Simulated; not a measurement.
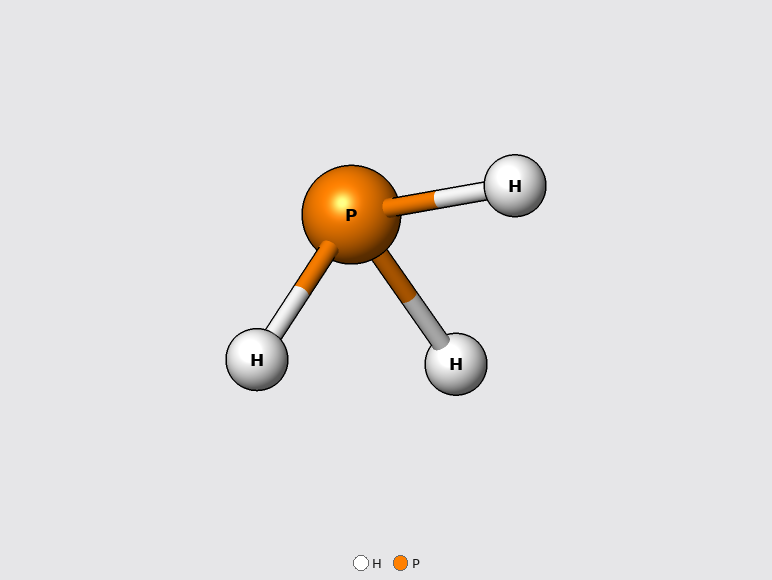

Harmonic vibrations computed with RKS PBE0-D4/def2-TZVP at a stationary point of the same level.

> Minimum or transition state?

A minimum: no imaginary frequency, and the lowest mode lies at 1004 cm⁻¹.

> List the wavenumbers.

6 modes: 1004, 1134, 1134, 2412, 2424, 2424 cm⁻¹.

Time and hardware: the PBE0-D4/def2-TZVP vibrational analysis behind this (4 atoms in its input) needed 2.1 s of wall time on 8 threads of Arm Neoverse V2. The host was shared, and the program was a development build.
